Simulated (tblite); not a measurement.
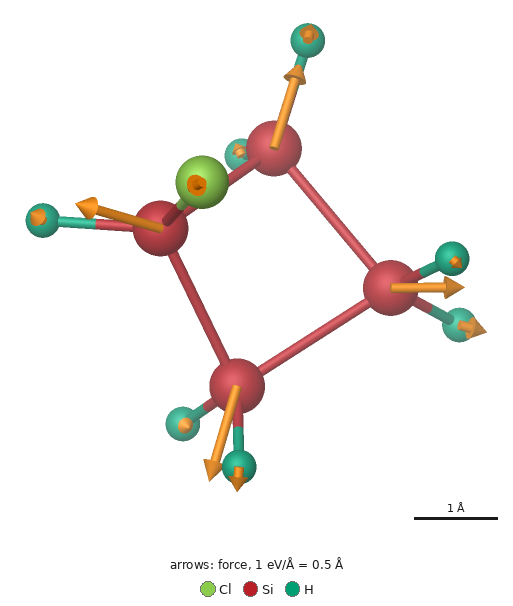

Starting geometry of Si4H7Cl with the computed forces as orange arrows. A ball-and-stick model, seen at a tilt.

The calculation used GFN2-xTB geometry optimisation, gas phase (tblite). 

**Is this structure relaxed? If not, where do the atoms go?**

It isn't relaxed: the largest force vector, on a Si atom, is 2.60 eV/Å. The final displacements have little in common with the starting forces (cosine between the two patterns 0.15). After 68 geometry steps the energy has fallen by 1.082 eV. The atom that moves furthest after the best rigid fit is the Cl atom (1.06 Å). By element the largest moves are Cl 1.06 Å, H 0.99 Å, Si 0.35 Å. Near-neighbour distances that change, for instance: Si–Si 3.012 → 3.361 Å, Si–Si 2.220 → 2.365 Å, Si–Si 2.250 → 2.363 Å, H–Si 1.434 → 1.469 Å. Bond angles that change, for instance: H–Si–H 116.8° → 103.0°, Cl–Si–H 114.3° → 101.9°, H–Si–H 114.9° → 103.0°. Among other motions, torsion angles change about Si–Si by about 25°, Si–Si by about 25°, Si–Si by about 25°.

Cost: the GFN2-xTB geometry optimisation behind this (12 atoms in its input) took 0.5 s on one thread of Intel Xeon 6975P-C, with a peak memory of 0.18 GiB. The host was shared, so the time is rough.
